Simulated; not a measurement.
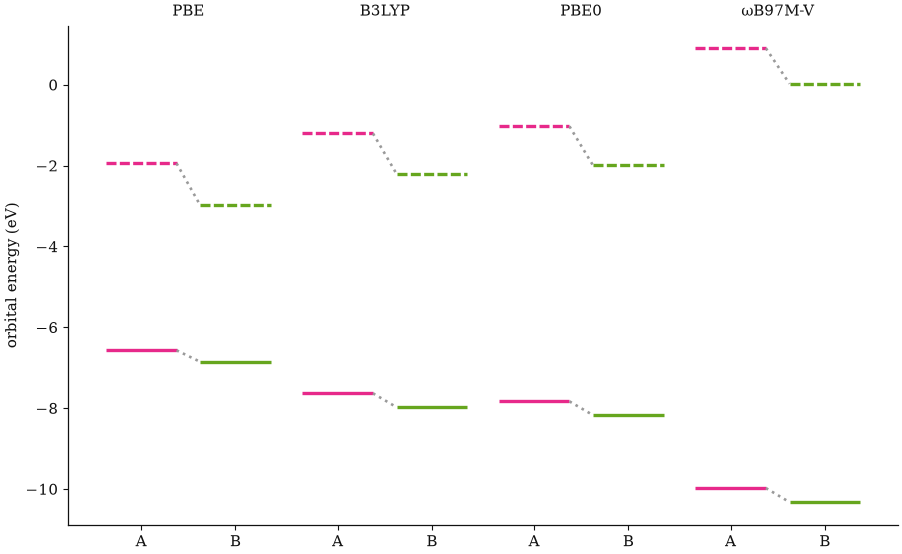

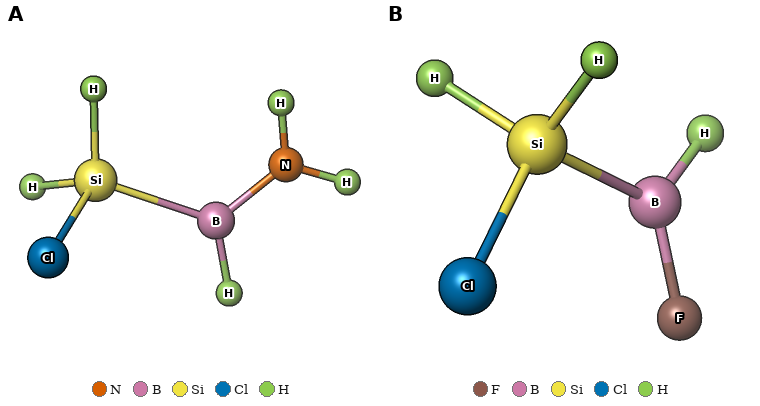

One change: A, BSiNH₅Cl (SMILES NB[SiH2]Cl), becomes B, BSiH₃ClF (SMILES FB[SiH2]Cl). NH₂ on B is replaced by F. HOMO (solid) and LUMO (dashed) computed in def2-TZVPP at PBE0-D4/def2-TZVP geometries, both minima by their frequencies, gas phase. Empty levels above zero depend strongly on the basis.

Question: What does the change do to HOMO and LUMO?

Answer: PBE: the HOMO falls by 0.28 eV, the LUMO falls by 1.03 eV, and the separation goes from 4.63 to 3.88 eV. B3LYP: the HOMO falls by 0.34 eV, the LUMO falls by 1.00 eV, and the separation goes from 6.43 to 5.77 eV. PBE0: the HOMO falls by 0.34 eV, the LUMO falls by 0.97 eV, and the separation goes from 6.80 to 6.18 eV. ωB97M-V: the HOMO falls by 0.35 eV, the LUMO falls by 0.88 eV, and the separation goes from 10.88 to 10.35 eV.

Question: Do the functionals agree on the effect?

Answer: They agree on the direction for both levels; the HOMO shift lies between −0.35 and −0.28 eV and the LUMO shift between −1.03 and −0.88 eV, while the separations themselves differ by up to 6.5 eV between functionals.

Known limits of this run: one conformer of each flexible molecule.
